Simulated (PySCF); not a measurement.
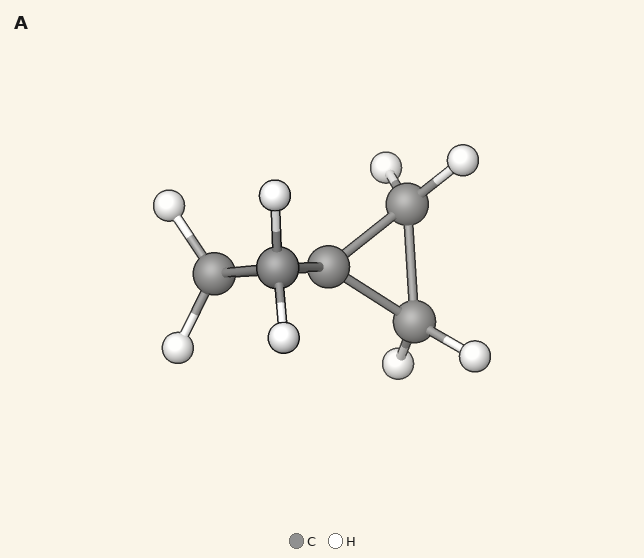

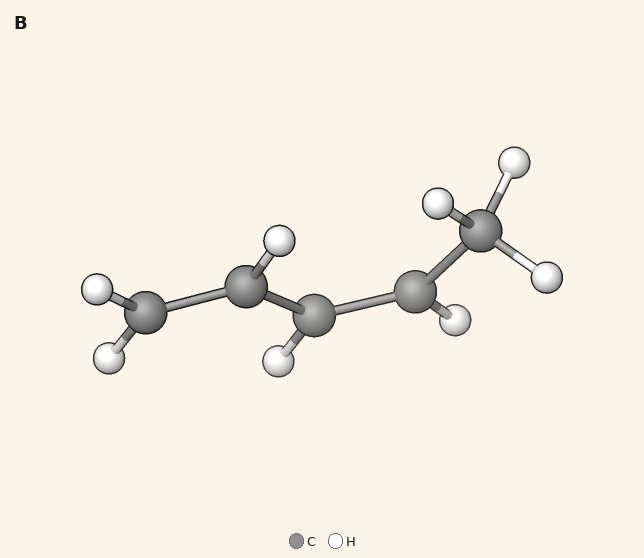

2 stationary structures of one formula. Geometries: PBE0-D3(BJ)/def2-SVP. Electronic energies: PBE0-D3(BJ)/def2-SVP (PySCF 2.14.0), without zero-point energy. No frequency run is at hand to confirm each as a minimum. Each is one conformer, not always the lowest.

**Are they conformers, stereoisomers or constitutional isomers?**

They are constitutional isomers of C5H8: A `C1CC12CC2`, B `C=C/C=C\C`.

**Which structure is the most stable?**

B is lowest; A lies 0.573 eV above it.

Cost: of two timed runs behind this (PBE0-D3(BJ)/def2-SVP geometry optimisation; inputs of 13 atoms), the shorter needed 11 s of wall time and the longer 19 s, on one thread (processor not recorded).
